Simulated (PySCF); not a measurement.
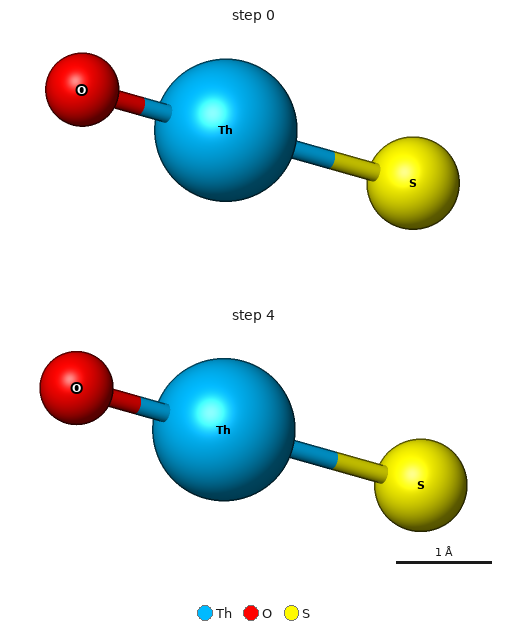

The structure of ThSO before (top) and after (bottom) a relaxation, at one scale.

The picture is a ball-and-stick view, seen at a tilt.

Theory: RKS B3LYP, Th Stuttgart RSC 1997 with ECP60, O def2-SVP, S def2-SVP; non-relativistic Hamiltonian with scalar-relativistic core potentials; density fitting (PySCF).

The input:
```
mol = gto.M(atom='''
Th     0.00000     0.00000     0.16738
O      0.00000     0.00000     1.99218
S      0.00000     0.00000    -2.21142''',
    basis={'Th': 'Stuttgart RSC 1997', 'O': 'def2-SVP', 'S': 'def2-SVP'},
    ecp={'Th': 'Stuttgart RSC 1997'},
    charge=0, spin=0)
mf = dft.RKS(mol, xc='B3LYP')
mf.grids.atom_grid = (50, 194)  # f atoms: at least (60, 302), unpruned
mf = mf.density_fit()  # Th AutoAux, O def2-universal-JKFIT, S def2-universal-JKFIT
mf.conv_tol = 1e-08; mf.max_cycle = 55
mf.kernel(dm0)
# quasi-Newton relaxation in Cartesian coordinates to a largest gradient under 0.00045 Eh/bohr, steps kept in the point group
```

Launched with:
```bash
OMP_NUM_THREADS=2 python run.py
```

> What changed between the two?

After 4 geometry steps the energy has fallen by 4.71 kcal/mol. The largest force component goes from 2.7 to 0.0015 eV/Å. S3 moves most after the best rigid fit: 0.098 Å. Largest moves by element: S 0.098 Å, O 0.073 Å, Th 0.025 Å. Near-neighbour distances that change, for instance: Th1–S3 2.379 → 2.502 Å, Th1–O2 1.825 → 1.872 Å. The run took 22 s on 2 threads of Arm Neoverse V1, on a shared host, peak memory 0.63 GiB.
